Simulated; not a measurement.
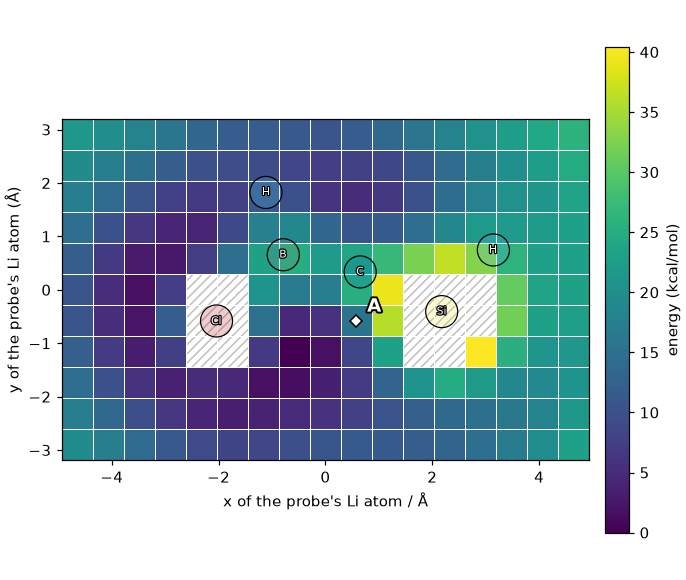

CH₂BClSi (SMILES [SiH]#CBCl) with the probe Li+. The probe is moved over a plane parallel to the molecule's main plane, 1.70 Å above it. First axis: x of the probe's Li atom. Second axis: y of the probe's Li atom. Nothing is relaxed (molecule and probe rigid). Grid: 17 × 11 points. At 14 points there is no value (left out of the scan, as a rule where atoms come close). All energies are given in kcal/mol relative to the lowest grid point. Energies and slopes of some neighbouring points disagree (a jump in structure or state, or too coarse a mesh). Method: RKS PBE0-D4/def2-SVP.

The picture shows one coloured cell a grid point, labelled circles for the molecule's atoms, projected on the plane, hatched blanks where no value was computed, the point A.

Question: Is A at rest? If not, where is it pushed?

Answer: A, at x of the probe's Li atom = 0.58 Å, y of the probe's Li atom = −0.58 Å, is not a stationary point. The computed force is 1.3 eV/Å in the plane, pointing down and left in the picture (components −1.1 and −0.7 eV/Å).

Cost: the run behind this (7 atoms in its input) took 11 min of wall time on one thread of Arm Neoverse V1. The command was `dft run input.yaml --threads 1 --pin off --max-ram 2560MiB --backend cpu --events-out ev --progress --plain --runs-dir out`. The host was shared, so the time is rough. The program was a development build.
